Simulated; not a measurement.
**Single-point calculation of Ta2N (part 1 of 3)**

Ta2N (slab, 6 atoms in the cell), computed with DFT, PBE, dispersion d3bj, plane waves, PAW, PAW set soft_1, no spin polarisation.

Figures and captions count atoms from 1; the log counts them from 0 in places.

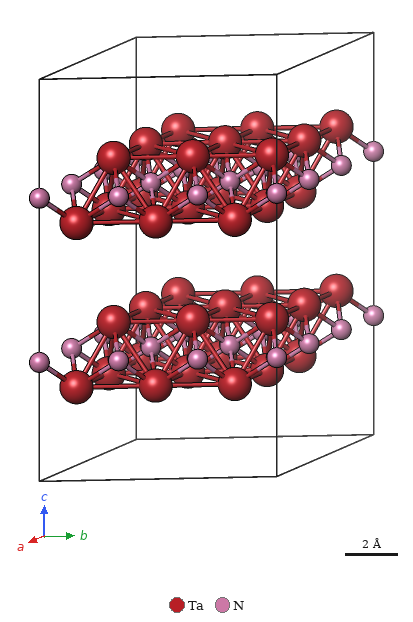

**Figure 1.** The input geometry (ball-and-stick view of the 3 × 3 repeat of the cell, with the vacuum cut short, seen slightly off an axis). An atom can appear more than once, as a periodic image.

## Input file
```yaml
crystal:
  lattice:
    - [3.0708588097, 0.0, 0.0]
    - [-1.5354294049, 2.6594417407, 0.0]
    - [0.0, 0.0, 22.2140388663]
  atoms:
    - { symbol: Ta, position: [0.3333333333, 0.6666666667, 0.308679546] }
    - { symbol: Ta, position: [0.6666666667, 0.3333333333, 0.2025745983] }
    - { symbol: "N", position: [0.0, 0.0, 0.2556270722] }
    - { symbol: Ta, position: [0.3333333333, 1.6666666667, 0.5993524611] }
    - { symbol: Ta, position: [0.6666666667, 1.3333333333, 0.4932475134] }
    - { symbol: "N", position: [0.0, 1.0, 0.5462999873] }
kpoints:
  mp_grid: { grid: [12, 12, 1] }
hamiltonian:
  xc: pbe
  pseudopotentials: { kind: paw, paw: { folder: soft_1 } }
  dispersion: d3bj
scf:
  occupations: { method: tetrahedron_uncorrected }
  mixing: { algorithm: anderson, beta: 0.2, ndim: 4 }
output:
  forces: true
  eigenvalues: true
efield:
  axis: 3
  dipole_correction: true
  ramp_width: 0.04
```

Hardware: 1 thread of Arm Neoverse V2, 24 GiB of memory available, shared host.

Command:
```bash
dft run input.yaml --threads 1 --pin off --max-ram 3072MiB --backend cpu --events-out ev --progress --plain --runs-dir out
```

## What the program printed
```
Engine: dft, aarch64-unknown-linux-gnu
Pseudopotentials: kind: paw
Pseudopotential: Ta, paw, valence charge 13, recommended cutoff 420 eV (normal), [file]
Pseudopotential: N, paw, valence charge 5, recommended cutoff 420 eV (normal), [file]
Functional definition: PBE
  parameter kappa = 0.804
  parameter beta = 0.06672455060314922
  exchange = pbe_x(kappa = kappa, mu = beta*pi^2/3)
  correlation = pbe_c(beta = beta)
Crystal: 6 atoms, lattice volume = 181.417 Å³
Basis set: ecut = 420 eV, 3543 PW (Γ), exchange–correlation on 48×48×300 points (8 copies of the dense FFT grid, shifted against one another)
Bands: 38, of which v1, the nominal top of the filled ones, is band 31 counted from 1 (30 counted from 0)
Symmetry: 6 space group operations
k-points: 19 of 144 (time reversal used)
Non-local potential: Ta, projectors of the file, l = 0: 3, l = 1: 2, l = 2: 2, l = 3: 1
Non-local potential: N, projectors of the file, l = 0: 2, l = 1: 2, l = 2: 1
PAW form: soft (Blöchl's): semilocal exchange-correlation on the pseudo side does not see the compensation charge
PAW one-centre angular grid: Ta, 590 points (default); XC on 64 Gauss nodes
PAW one-centre angular grid: N, 110 points (default); XC on 64 Gauss nodes
Initial density: superposition of atomic densities (neutral atoms: chi_scale 0, normalization atom)
Initial wavefunctions: pseudopotential atomic-orbital guess
Functional: x = pbe(κ = 0.804, μ = 0.2195149727645171), c = pbe(β = 0.06672455060314922)
```

Cost: the run behind this (6 atoms in its input) needed 36 s of wall time on one thread of Arm Neoverse V2. The machine was shared, and the program was a development build.
